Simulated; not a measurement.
**Geometry relaxation, with input and output: GeH₃Cl₂O (part 1 of 2)**

The run: geometry relaxation of GeH₃Cl₂O, multiplicity 2. Method and program: UKS BHLYP-D4/def2-SVP.

The input holds or restrains some coordinates. It belongs to a series of runs on one base structure; here: pulled along the bonds that form and break, towards end A. Figures and captions count atoms from 1; the log counts them from 0 in places.

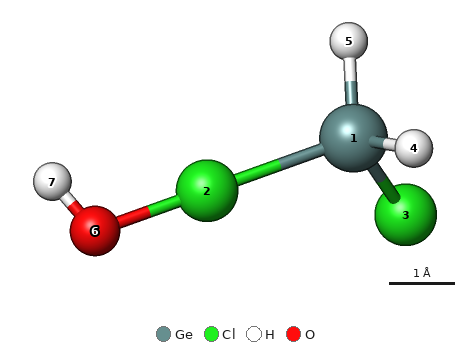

**Figure 1.** The starting structure (ball-and-stick view, seen at a tilt; atoms are numbered from 1 in the order of the input). Sticks mark near contacts. Bond lengths as drawn: Cl–Ge 2.22 to 2.47 Å, Cl–O 1.89 Å, Ge–H 1.55 Å and H–O 1.01 Å.

**Key numbers**

| quantity | value |
| --- | --- |
| outcome | converged under the restraints of the input |
| total energy | −83641.1510 eV |
| mean-field energy | −83640.9473 eV |
| ⟨S²⟩ | 0.753 |
| largest force (length of the vector) at the end, held atoms and coordinates included | 0.811 eV/Å |
| hardware | 4 threads of Arm Neoverse V1, 24 GiB of memory available, shared host |
| wall time | 84 s (CPU time 5.4 min) |
| peak memory | 0.36 GiB |

**Input**
```yaml
crystal:
  periodic: [false, false, false]
  atoms:
    - { symbol: Ge, position_ang: [0.0, 0.0, 0.0] }
    - { symbol: Cl, position_ang: [0.0, 0.0, 2.47] }
    - { symbol: Cl, position_ang: [2.0935, 0.0, -0.7393] }
    - { symbol: H, position_ang: [-0.73, 1.2648, -0.5162] }
    - { symbol: H, position_ang: [-0.73, -1.2648, -0.5162] }
    - { symbol: O, position_ang: [0.0, 0.0, 4.36] }
    - { symbol: H, position_ang: [-0.5144, -0.8011, 4.6971] }
magnetization:
  spin_polarized: true
  initial_magnetization: 1
basis:
  gaussian: { orbitals: def2-SVP }
hamiltonian:
  xc: { name: BHLYP }
  dispersion: d4
relax:
  f_tol: 0.15
  max_steps: 25
  restrain:
    - { distance: [1, 5], at: 2.79, k: 30.0 }
    - { distance: [0, 1], at: 2.22, k: 30.0 }
output:
  orbitals: {}
```

Command:
```bash
dft run input.yaml --threads 4 --pin off --max-ram 5120MiB --backend cpu --events-out ev --progress --plain --runs-dir out
```

**Output**
```
The last accepted step is kept in [file] (removed where the run ends without a failure and the disk answers)
Engine: dft, aarch64-unknown-linux-gnu
Functional definition: BHLYP
  parameter a = 0.5
  exchange = (1 - a)*b88_x + a*exact_x
  correlation = lyp_c
989 factors; integrals over basis functions are off by at most 3.9e-4 eV
mean field evaluation 1: about -83634.7971 eV, gradient 3.1e1 eV
mean field evaluation 2: about -83608.6449 eV, gradient 7.4e1 eV
mean field evaluation 4: about -83639.0051 eV, gradient 3.4e0 eV
mean field evaluation 8: about -83639.1977 eV, gradient 4.0e-1 eV
mean field evaluation 16: about -83639.2013 eV, gradient 6.8e-3 eV
mean field -83639.20130762 eV, -3073.6839553682 hartree, gradient 3.0e-5 eV, S^2 0.790531; 2 other end points of the search recorded, 0 dependent functions left out
the calculation of the forces begins
reference -83639.20147804 eV, -3073.6839616310 hartree; 39, 38 occupied and 58, 59 virtual orbitals, 989 factors
relax step   1: F+E_penalty+E_count = -83639.40294375 eV  Δ(F+E_penalty+E_count) = +0.000e0 eV  max|allowed force component| = 4.056e0 eV/Å  E_restraint = 13.08750000 eV  max|allowed force component, restraints' pulls added| = 3.856e1 eV/Å  Δτ_max = 0.0000 Å  (68 SCF iters, accepted)
  distance Cl 1 - O 5 = 1.8900 Å
  distance Ge 0 - Cl 1 = 2.4700 Å
these checks for a lower state are left out or cut short: starts, cluster_reference, orbital_swaps, neighbouring_geometries, increment
989 factors; integrals over basis functions are off by at most 4.7e-4 eV
mean field evaluation 32: about -83639.3014 eV, gradient 1.0e1 eV
mean field -83640.44182407 eV, -3073.7295435069 hartree, gradient 1.5e-5 eV, S^2 0.755895; 0 other end points of the search recorded, 0 dependent functions left out
[... from here on the field's lines of each further geometry are left out, up to the last ...]
relax step   2: F+E_penalty+E_count = -83640.64597869 eV  Δ(F+E_penalty+E_count) = -1.243e0 eV  max|allowed force component| = 2.957e0 eV/Å  E_restraint = 4.52079134 eV  max|allowed force component, restraints' pulls added| = 2.067e1 eV/Å  Δτ_max = 0.1949 Å  (60 SCF iters, accepted)
relax step   3: F+E_penalty+E_count = -83641.08076361 eV  Δ(F+E_penalty+E_count) = -4.348e-1 eV  max|allowed force component| = 4.609e-1 eV/Å  E_restraint = 0.58991491 eV  max|allowed force component, restraints' pulls added| = 5.696e0 eV/Å  Δτ_max = 0.1950 Å  (67 SCF iters, accepted)
relax step   4: F+E_penalty+E_count = -83641.11062797 eV  Δ(F+E_penalty+E_count) = -2.986e-2 eV  max|allowed force component| = 8.858e-1 eV/Å  E_restraint = 0.00827190 eV  max|allowed force component, restraints' pulls added| = 8.325e-1 eV/Å  Δτ_max = 0.1932 Å  (119 SCF iters, accepted)
relax step   5: F+E_penalty+E_count = -83641.12983906 eV  Δ(F+E_penalty+E_count) = -1.921e-2 eV  max|allowed force component| = 8.552e-1 eV/Å  E_restraint = 0.00715255 eV  max|allowed force component, restraints' pulls added| = 2.465e-1 eV/Å  Δτ_max = 0.2000 Å  (112 SCF iters, accepted)
relax step   6: F+E_penalty+E_count = -83641.13448896 eV  Δ(F+E_penalty+E_count) = -4.650e-3 eV  max|allowed force component| = 8.315e-1 eV/Å  E_restraint = 0.00809538 eV  max|allowed force component, restraints' pulls added| = 2.862e-2 eV/Å  Δτ_max = 0.0540 Å  (117 SCF iters, accepted)
relax step   7: F+E_penalty+E_count = -83641.05872005 eV  Δ(F+E_penalty+E_count) = +7.577e-2 eV  max|allowed force component| = 2.340e0 eV/Å  E_restraint = 0.01609219 eV  max|allowed force component, restraints' pulls added| = 2.310e0 eV/Å  Δτ_max = 0.1681 Å  (122 SCF iters, rejected (line search))
relax step   8: F+E_penalty+E_count = -83641.13603432 eV  Δ(F+E_penalty+E_count) = -1.545e-3 eV  max|allowed force component| = 8.202e-1 eV/Å  E_restraint = 0.00827654 eV  max|allowed force component, restraints' pulls added| = 2.122e-1 eV/Å  Δτ_max = 0.0388 Å  (114 SCF iters, accepted)
relax step   9: F+E_penalty+E_count = -83641.14066171 eV  Δ(F+E_penalty+E_count) = -4.627e-3 eV  max|allowed force component| = 8.100e-1 eV/Å  E_restraint = 0.00842747 eV  max|allowed force component, restraints' pulls added| = 5.326e-2 eV/Å  Δτ_max = 0.1000 Å  (130 SCF iters, accepted)
relax step  10: F+E_penalty+E_count = -83641.12934659 eV  Δ(F+E_penalty+E_count) = +1.132e-2 eV  max|allowed force component| = 1.157e0 eV/Å  E_restraint = 0.01161113 eV  max|allowed force component, restraints' pulls added| = 1.137e0 eV/Å  Δτ_max = 0.1463 Å  (116 SCF iters, rejected (line search))
relax step  11: F+E_penalty+E_count = -83641.14145786 eV  Δ(F+E_penalty+E_count) = -7.961e-4 eV  max|allowed force component| = 8.118e-1 eV/Å  E_restraint = 0.00836963 eV  max|allowed force component, restraints' pulls added| = 3.870e-1 eV/Å  Δτ_max = 0.0713 Å  (113 SCF iters, accepted)
relax step  12: F+E_penalty+E_count = -83641.14595059 eV  Δ(F+E_penalty+E_count) = -4.493e-3 eV  max|allowed force component| = 8.007e-1 eV/Å  E_restraint = 0.00839464 eV  max|allowed force component, restraints' pulls added| = 8.285e-2 eV/Å  Δτ_max = 0.0750 Å  (60 SCF iters, accepted)
relax step  13: F+E_penalty+E_count = -83641.14752443 eV  Δ(F+E_penalty+E_count) = -1.574e-3 eV  max|allowed force component| = 8.392e-1 eV/Å  E_restraint = 0.00943767 eV  max|allowed force component, restraints' pulls added| = 4.224e-1 eV/Å  Δτ_max = 0.1102 Å  (106 SCF iters, accepted)
relax step  14: F+E_penalty+E_count = -83641.14220452 eV  Δ(F+E_penalty+E_count) = +5.320e-3 eV  max|allowed force component| = 8.765e-1 eV/Å  E_restraint = 0.00829544 eV  max|allowed force component, restraints' pulls added| = 8.379e-1 eV/Å  Δτ_max = 0.0962 Å  (102 SCF iters, rejected (line search))
the calculation of the forces begins
reference -83640.94734921 eV, -3073.7481212130 hartree; 39, 38 occupied and 58, 59 virtual orbitals, 990 factors
relax step  15: F+E_penalty+E_count = -83641.15079285 eV  Δ(F+E_penalty+E_count) = -3.268e-3 eV  max|allowed force component| = 8.035e-1 eV/Å  E_restraint = 0.00808950 eV  max|allowed force component, restraints' pulls added| = 1.036e-1 eV/Å  Δτ_max = 0.0480 Å  (102 SCF iters, accepted)
  distance Cl 1 - O 5 = 2.7969 Å
  distance Ge 0 - Cl 1 = 2.1978 Å
990 factors; integrals over basis functions are off by at most 4.0e-4 eV
mean field evaluation 288: about -83640.9119 eV, gradient 1.0e-1 eV
```

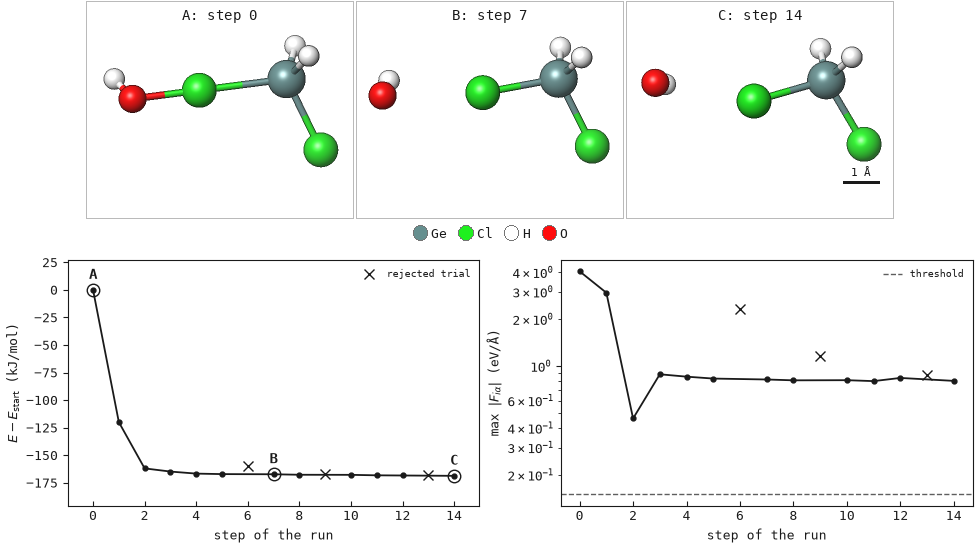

**Figure 2.** Frames of the restrained relaxation (ball-and-stick view, seen on its broad side) above the curves, on which the letters mark them (the first geometry is step 0 here and step 1 in the log).

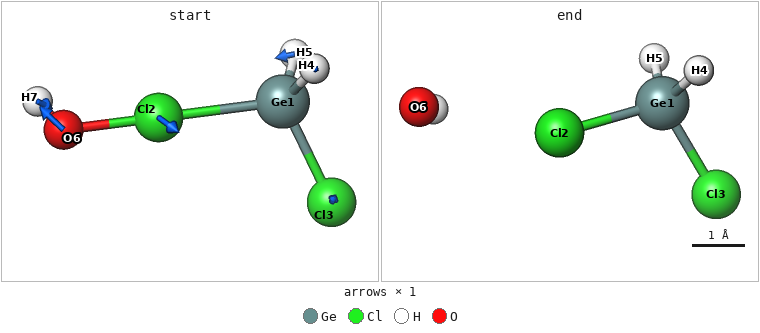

**Figure 3.** Before (left) and after (right) the restrained relaxation, at one scale (ball-and-stick view, seen on its broad side). The blue arrows give the displacements, at true length. O6 moves most after the best rigid fit: 0.66 Å. Largest moves by element: O 0.66 Å, Cl 0.64 Å, H 0.44 Å, Ge 0.06 Å. Among the contacts that change: Cl2–O6 1.890 → 2.797 Å, Ge1–Cl2 2.470 → 2.198 Å, Ge1–Cl3 2.220 → 2.144 Å, O6–H7 1.010 → 0.968 Å. Bonds break: Cl2–O6 (1.89 → 2.80 Å). Among the angles that change: H4–Ge1–H5 109.5° → 115.9°. After 14 geometry steps the energy has fallen by 168.6 kJ/mol. Largest force component: 4.1 eV/Å at the start, 0.8 eV/Å at the end. The line search rejected the trial steps at points 6, 9, 13 (counted from 0) and went back. (Atoms are counted from 1 in the order of the input.)

```
mean field -83640.94718444 eV, -3073.7481151579 hartree, gradient 2.8e-7 eV, S^2 0.752571; 3 other end points of the search recorded, 0 dependent functions left out
the calculation of the forces begins
reference -83640.94734921 eV, -3073.7481212130 hartree; 39, 38 occupied and 58, 59 virtual orbitals, 990 factors
Total energy: -83641.15095762 eV, -3073.7556036841 hartree
Atom 0 at     0.009753     0.046587     0.017821 Å, force     0.074210     0.133518     0.666574 eV/Å
Atom 1 at     0.297755     0.483562     2.152419 Å, force    -0.039992    -0.105649    -0.803533 eV/Å
Atom 2 at     1.944029    -0.152255    -0.885654 Å, force    -0.004660    -0.000938     0.008340 eV/Å
Atom 3 at    -0.700269     1.237900    -0.602484 Å, force     0.005356    -0.000739     0.002824 eV/Å
Atom 4 at    -0.713560    -1.286460    -0.087803 Å, force     0.004438     0.005460     0.005487 eV/Å
Atom 5 at    -0.452963    -0.132174     4.775353 Å, force    -0.036897    -0.106891     0.089766 eV/Å
Atom 6 at    -0.265644    -0.998260     4.385748 Å, force    -0.002455     0.075238     0.030542 eV/Å
Dipole moment:    -0.294125    -0.347104    -0.458651 e Å
```

**Trajectory as extended XYZ (Å, eV, eV/Å), 15 frames, from step=1 to step=15**
```
7
Properties=species:S:1:pos:R:3:forces:R:3 step=1 energy=-83639.40294
Ge    0.0000    0.0000    0.0000    0.3513  -0.1070   0.5930
Cl    0.0000    0.0000    2.4700    0.0692   0.0383  -4.0563
Cl    2.0935    0.0000   -0.7393   -1.1208  -0.0001   0.4561
H    -0.7300    1.2648   -0.5162    0.3399  -0.1644   0.2857
H    -0.7300   -1.2648   -0.5162    0.3322   0.1668   0.2412
O     0.0000    0.0000    4.3600   -0.9498  -1.4338   3.5193
H    -0.5144   -0.8011    4.6971    0.9779   1.5002  -1.0391
7
Properties=species:S:1:pos:R:3:forces:R:3 step=2 energy=-83640.64598
Ge    0.0024   -0.0016    0.0121    0.1289  -0.0084   0.5046
Cl    0.0046    0.0057    2.2752    0.0935   0.0728  -2.9566
Cl    2.0759    0.0000   -0.7315   -0.9179  -0.0065   0.4155
H    -0.7232    1.2618   -0.5102    0.3643  -0.2109   0.3154
H    -0.7236   -1.2623   -0.5113    0.3475   0.1775   0.2873
O     0.0010    0.0024    4.5180   -0.3424  -0.5133   1.6137
H    -0.5180   -0.8072    4.7031    0.3261   0.4887  -0.1799
```
